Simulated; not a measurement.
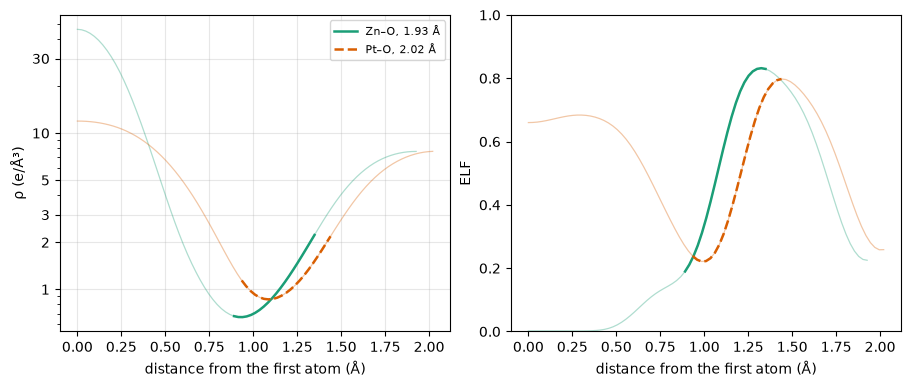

Figure 1: Zn2PtO3. Valence pseudo-density and electron localisation function along straight lines between neighbouring atoms. Thin, pale parts lie inside the atomic spheres.

Space group P3m1; a generated structure, not necessarily the stable one.

Computed with DFT PBE, scalar-relativistic, plane waves, PAW.

The density is the valence pseudo-density of a PAW calculation; it isn't the true density close to the nuclei.

```
CELL_PARAMETERS angstrom
3.33651 0.00000 0.00000
-1.66825 2.88950 0.00000
0.00000 0.00000 9.87789
ATOMIC_POSITIONS crystal
Zn 0.00000 0.00000 0.76165
Zn 0.66667 0.33333 0.00088
Pt 0.33333 0.66667 0.46680
O 0.00000 0.00000 0.00394
O 0.66667 0.33333 0.76024
O 0.00000 0.00000 0.40510
```

**What can be read from the curves?**

Zn–O (1.93 Å): ρ is about 0.67 e/Å³ halfway; the ELF peaks at about 0.85 in the valence shell of O, 0.6 Å from its nucleus, and is about 0.25 at the midpoint; no shared electron pair shows on this line.
Pt–O (2.02 Å): ρ is about 0.92 e/Å³ halfway; the ELF peaks at about 0.80 in the valence shell of O, 0.6 Å from its nucleus, and drops to about 0.20 between the two atoms.

The PBE single point behind this (6 atoms in its input) needed 2.3 min of wall time on one thread of Intel Xeon at 2.7 GHz, with a peak memory of 0.64 GiB. Command: `dft run input.yaml --threads 1 --pin off --max-ram 2560MiB --backend cpu --events-out ev --progress --plain --runs-dir out`. The host was shared with other jobs. The program was a development build.
